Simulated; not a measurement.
# States layer by layer in 1T-NiF₂ monolayer

The density of states of 1T-NiF₂ monolayer, projected onto the atoms of each layer (PBE-D3(BJ), 24 × 24 k-points in the plane). Symbols along the top name the layers, the dashed line is the valence edge. The brightest or darkest 1 % of values share one colour.

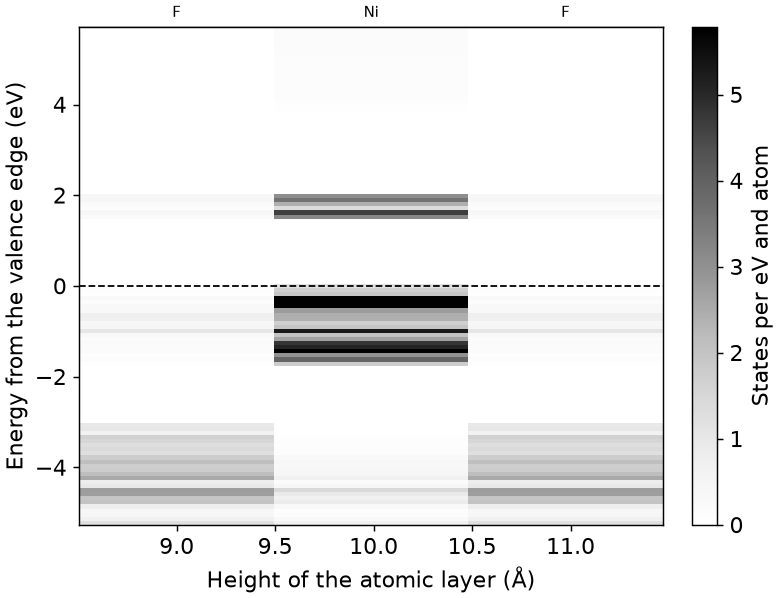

On this mesh of k-points the gap is 1.54 eV, and no layer has states in it. In the top 1 eV of the valence band the Ni layer at 10.0 Å has the most states per atom (3.83 per eV), in the lowest 1 eV of the conduction band the Ni layer at 10.0 Å (1.53). Whether such a sheet can be made isn't tested here.

Unless a measurement is named, the values are calculated.

Run time: 3.2 min on 2 threads of Arm Neoverse N1, shared host (SCF, bands and DOS, PBE-D3(BJ), spin-polarised, NiF2, 3 atoms, k-mesh 24×24×1, cutoff 420 eV).
